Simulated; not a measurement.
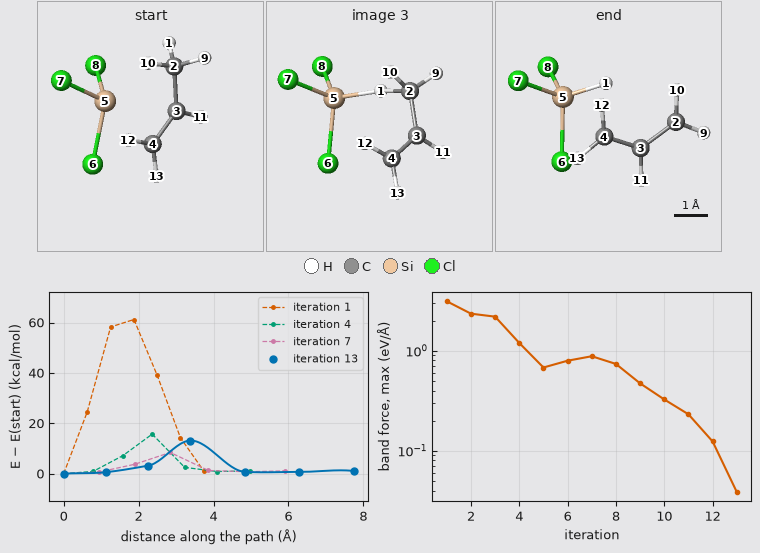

NEB run on C3H6Cl3Si (multiplicity 2), made up of C3H6 and SiCl3. Images are numbered from 0 (start) to 6 (end). The plot follows the band through its iterations. A ball-and-stick model, seen from a free direction.

Theory: UKS PBE0-D4/def2-SVP. Settings: 5 movable images; climbing image.

Q: Judge this run.

A: The run is converged, with reservations. The band converged in 13 iterations. The largest component of the band force went from 3.1 to 0.039 eV/Å. The climbing image converged on the top of the path. The largest force component is 0.34 eV/Å at the start and 0.34 eV/Å at the end; unless such forces sit on atoms held in place, that end is no minimum, and the barrier measured from it can be far off. The first iteration put the highest image at 61.2 kcal/mol. The energy climbs by 13.2 kcal/mol to image 3 and then falls by 12.0 kcal/mol, so the end point sits at +1.1 kcal/mol.

Limits of the set-up: the start holds two separate molecules, 3.1 Å apart at their closest, whose relative position is a soft coordinate.

The run took of the order of 26 core-minutes on a shared host.

Hardware: 4 threads of AMD EPYC 7R13. The machine was shared, and the program was a development build.
